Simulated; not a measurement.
# Ba on the Al site in AlN: how the atoms around it move

Ba on the Al site in AlN, a crystal with space group F4̄3m: neutral, in a supercell of 54 atoms whose total spin moment was set to 1 μB. The atoms were relaxed with r²SCAN.

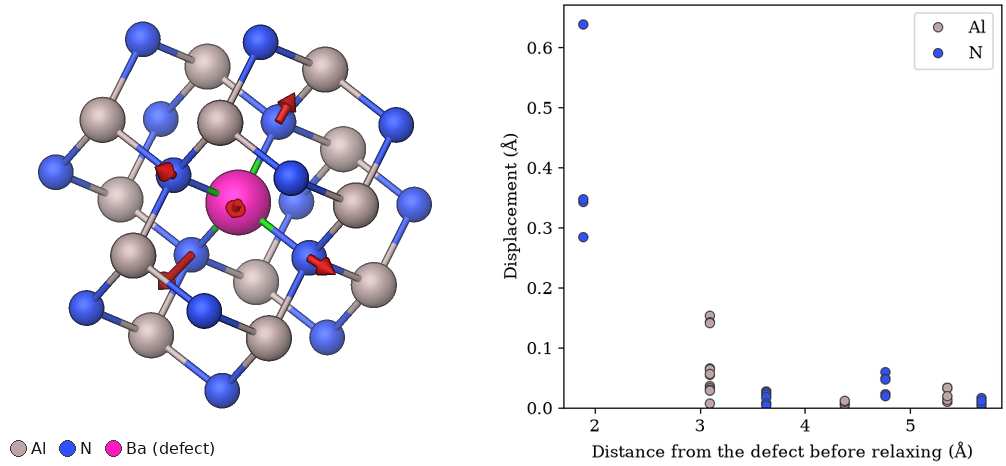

Left: the surroundings of the defect before relaxing, with arrows 2 times as long as the displacements. Right: how far each other atom moves.

The nearest neighbours of the Ba atom are four N. Their distance from it grows from 1.89 to 2.31 Å on average. They don't all do so alike: afterwards they lie between 2.26 and 2.36 Å away. Ba itself leaves the site's centre by 0.28 Å. The largest displacement of another atom is 0.64 Å; beyond 4.6 Å, half the shortest distance between a defect and its periodic image, no atom moves by more than 0.07 Å.

Measured cost: 3.5 min on 4 threads of Arm Neoverse V1, shared host (relaxation of atoms, r2SCAN, spin-polarised, BaAl26N27, 54 atoms, k-mesh 1×1×1, cutoff 500 eV).
